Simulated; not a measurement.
# Run report: SiTe2, single-point calculation

- system: SiTe2 (P-3m1, 3 atoms in the cell)
- method: DFT, PBEsol, plane waves, PAW, no spin polarisation

The structure was built on a prototype by a generator. The geometry comes from this level: r2scan-rvv10. It belongs to a series of runs on one base structure; here: accuracy = high.

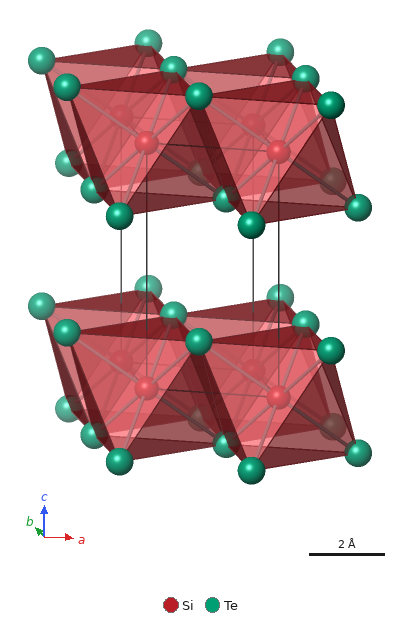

Fig. 1: The input geometry (polyhedral view of the cell of the calculation, seen slightly off an axis; polyhedra are completed across the faces of the cell). An atom can appear more than once, as a periodic image.

## Input
```yaml
crystal:
  lattice:
    - [3.7828591168, 0.0, 0.0]
    - [-1.8914295584, 3.276052094, 0.0]
    - [0.0, 0.0, 6.7589748434]
  atoms:
    - { symbol: Si, position: [0.0, 0.0, 0.0] }
    - { symbol: Te, position: [0.3333333333, 0.6666666667, 0.2384782037] }
    - { symbol: Te, position: [0.6666666667, 0.3333333333, 0.7615217963] }
kpoints:
  mp_grid: { grid: [6, 6, 4] }
hamiltonian:
  xc: pbesol
scf:
  occupations: { method: fermi_dirac, width: 0.02 }
  n_extra_bands: 4
output:
  forces: true
  stress: true
  eigenvalues: true
accuracy: high
```

Machine: 4 threads of Arm Neoverse N1, 98 GiB of memory available, shared host.

Launch command:
```bash
dft run input.yaml --threads 4 --pin off --max-ram 3686MiB --backend cpu --events-out ev --progress --plain --runs-dir out
```

## The program's output
```
scf.n_extra_bands = 4 over 18 filled bands (N_el = 36.0): the run solves 22 bands
Engine: dft, aarch64-unknown-linux-gnu
Pseudopotentials: kind: paw
Pseudopotential: Si, paw, valence charge 4, recommended cutoff 420 eV (normal), Si.paw
Pseudopotential: Te, paw, valence charge 16, recommended cutoff 420 eV (normal), Te.paw
Functional definition: PBEsol
  exchange = pbesol_x
  correlation = pbesol_c
Crystal: 3 atoms, lattice volume = 83.763 Å³
Basis set: ecut = 420 eV, 1619 PW (Γ), exchange–correlation on 60×60×108 points (8 copies of the dense FFT grid, shifted against one another)
Bands: 22, of which v1, the nominal top of the filled ones, is band 18 counted from 1 (17 counted from 0)
Symmetry: 12 space group operations
Space group: P-3m1 (ITA 164), of the structure as read, at distance tolerance 4.4e-5 Å
k-points: 24 of 144
Non-local potential: Si, projectors of the file, l = 0: 2, l = 1: 2, l = 2: 2
Non-local potential: Te, projectors of the file, l = 0: 2, l = 1: 2, l = 2: 2, l = 3: 2
PAW form: soft (Blöchl's): semilocal exchange-correlation on the pseudo side does not see the compensation charge
PAW frozen core: Si, regenerated for the run's functional, and the local potential with it (the file was generated under x = pbe(κ = 0.804, μ = 0.2195149727645171), c = pbe(β = 0.06672455060314922))
PAW frozen core: Te, regenerated for the run's functional, and the local potential with it (the file was generated under x = pbe(κ = 0.804, μ = 0.2195149727645171), c = pbe(β = 0.06672455060314922))
PAW one-centre angular grid: Si, 110 points (default); XC on 64 Gauss nodes
PAW one-centre angular grid: Te, 590 points (default); XC on 64 Gauss nodes
Initial density: superposition of atomic densities (neutral atoms: chi_scale 0, normalization atom), corrected by the library's trained network
Initial wavefunctions: pseudopotential atomic-orbital guess
Functional: x = pbesol(κ = 0.804, μ = 0.12345679012345678), c = pbesol(β = 0.046)
SCF iter   1: F=—  HF=-14424.473778 eV  |F-HF|=—  |Δ(HF+E_count)|=         —  Δρ=2.65e-3  dr2=6.81e-3  ethr=1.77e-3  ⟨swp⟩=7.1  Hψ=2743  notcnv=0
preconditioner: auto → LDOS  [metal: Δε(μ)=0.030 eV  Ē_g=8.482 eV  σ=0.020 eV  W_gap=0.36  n_scr=22 (ndim 8)  ℏωp=16.2 eV  f_vac=0.023  D(μ)=2.65/eV (n_scr^D=22)  β→1.0]
SCF iter   2: F=—  HF=-14424.471227 eV  |F-HF|=—  |Δ(HF+E_count)|=   2.55e-3  Δρ=7.43e-4  dr2=3.99e-4  ethr=1.89e-5  ⟨swp⟩=2.3  Hψ=1013  notcnv=0
SCF iter   3: F=—  HF=-14424.471354 eV  |F-HF|=—  |Δ(HF+E_count)|=   1.28e-4  Δρ=2.61e-4  dr2=9.80e-5  ethr=1.11e-6  ⟨swp⟩=2.0  Hψ=962  notcnv=0
SCF iter   4: F=—  HF=-14424.471321 eV  |F-HF|=—  |Δ(HF+E_count)|=   3.38e-5  Δρ=8.11e-5  dr2=3.42e-6  ethr=2.72e-7  ⟨swp⟩=2.0  Hψ=963  notcnv=0
SCF iter   5: F=—  HF=-14424.471319 eV  |F-HF|=—  |Δ(HF+E_count)|=   1.50e-6  Δρ=2.20e-5  dr2=4.48e-7  ethr=9.50e-9  ⟨swp⟩=2.0  Hψ=963  notcnv=0
iter 6 met the thresholds in force, and the SCF goes on for the forces or the stress (scf.convergence.dr2_threshold)
SCF iter   6: F=-14424.471319 eV  HF=-14424.471319 eV  |F-HF|=6.87e-8  |Δ(HF+E_count)|=   5.29e-8  Δρ=8.29e-6  dr2=7.38e-8  ethr=2.78e-10  ⟨swp⟩=6.2  Hψ=2354  notcnv=0
SCF iter   7: F=—  HF=-14424.471319 eV  |F-HF|=—  |Δ(HF+E_count)|=   2.34e-8  Δρ=1.94e-6  dr2=3.64e-9  ethr=2.05e-10  ⟨swp⟩=2.0  Hψ=960  notcnv=0
SCF iter   8: F=—  HF=-14424.471319 eV  |F-HF|=—  |Δ(HF+E_count)|=  8.62e-10  Δρ=3.37e-7  dr2=1.31e-10  ethr=1.01e-11  ⟨swp⟩=3.0  Hψ=977  notcnv=0
SCF iter   9: F=-14424.471319 eV  HF=-14424.471319 eV  |F-HF|=5.46e-12  |Δ(HF+E_count)|=  1.46e-11  Δρ=3.36e-8  dr2=9.41e-13  ethr=1.00e-12  ⟨swp⟩=5.0  Hψ=1852  notcnv=0
SCF 1 converged in 9 iterations: F = -14424.471319 eV  dr2 = 9.41e-13
  greatest PAW one-centre occupation: 0.998 electrons in one spin orbital (limit 2), on the Te atom at site 2 (counted from 0), in its partial waves of l = 2
SCF converged after 9 iterations
Free energy (F): -14424.471319 eV
Harris-Foulkes:  -14424.471319 eV  (|F-HF|=5.46e-12)
Internal energy: -14424.467861 eV  (E = F + TS)
E sigma→0 (E₀):  -14424.469590 eV
Entropy (-TS):   -0.003458 eV (-1.153 meV/atom)
Fermi energy:    8.444556 eV
--- Per-component energies (eV) ---
  E_band       = -514.435479
  E_kinetic    = 402.688386
  E_local      = -2680.988633  (includes V_loc(G=0)·N_el)
  E_nonlocal   = -590.919443
  E_hartree    = 1686.701461
  E_xc         = -301.848283
  E_vxc        = -255.750301  (∫ρ·V_xc dr)
  E_paw        = -9668.049278  (= ΣΔE_a)
  E_vpaw       = -762.868014  (= ΣTr[D̂ρ^β])
  E_aug_tail   = -0.000380  (compensation charges beyond the density's cutoff)
  E_ewald      = -3272.832883
  E_core_change = 0.781191  (= ΣΔE_core)
  E_smearing   = -0.003458  (= −TS)
  E_closure    = -0.000000  (closes the sum)
  Σ components = -14424.471319   (vs F -14424.471319, Δ=0.00e0)
--- Forces (eV/Å), atoms counted from 1 ---
  atom   1  Si     0.00000000    -0.00000000     0.00000000
  atom   2  Te     0.00000000    -0.00000000     0.02802497
  atom   3  Te     0.00000000     0.00000000    -0.02802497
  max |Σ_I F_I| component: 3.47e-18 eV/Å
--- Stress (GPa, compression-positive) ---
       -1.578678      -0.000000       0.000000
        0.000000      -1.578678       0.000000
        0.000000       0.000000      -0.181123
  P = ⅓ Tr σ = -1.1128 GPa (-11.128 kbar)
--- Band table (eV; the first three rows and the last of 24) ---
  k-point 0: bands = ["-28.2262", "-28.2262", "-28.2258", "-28.2258", "-28.1803", "-28.1803", "-28.1772", "-28.1772", "-28.1666", "-28.1646", "-5.1387", "-3.1070", "1.7390", "7.6791", "7.8074", "7.8074", "8.3058", "8.3058", "9.3482", "11.5623", "11.7569", "11.7569"]
  k-point 1: bands = ["-28.2262", "-28.2262", "-28.2258", "-28.2258", "-28.1800", "-28.1800", "-28.1775", "-28.1775", "-28.1663", "-28.1648", "-5.0818", "-3.2685", "2.1937", "6.5369", "7.7882", "7.7882", "8.3564", "8.3564", "9.9530", "11.4498", "11.6398", "11.6398"]
  k-point 2: bands = ["-28.2262", "-28.2262", "-28.2258", "-28.2258", "-28.1797", "-28.1797", "-28.1778", "-28.1778", "-28.1660", "-28.1652", "-5.0171", "-3.4288", "2.7961", "5.5446", "7.7718", "7.7718", "8.4058", "8.4058", "10.2668", "11.3617", "11.5272", "11.5272"]
  k-point 23: bands = ["-28.2218", "-28.2212", "-28.2206", "-28.2206", "-28.1830", "-28.1813", "-28.1813", "-28.1795", "-28.1602", "-28.1602", "-2.2596", "-2.2596", "0.2628", "3.6397", "3.6397", "3.9143", "7.4615", "7.4615", "9.5245", "11.6443", "11.6443", "12.1259"]
```

## Summary

- outcome: converged
- space group (tolerance 0.01 Å): P-3m1 (164)
- electrons treated: 36
- free energy: −14424.4713 eV
- Fermi energy: 8.445 eV
- band gap: none (metallic)
- pressure: −1.11 GPa
- largest force (length of the vector): 0.028 eV/Å
- wall time: 2 s (CPU time 6.2 s)
- peak memory: 0.38 GiB

Settings chosen away from the usual ones: accuracy = high.
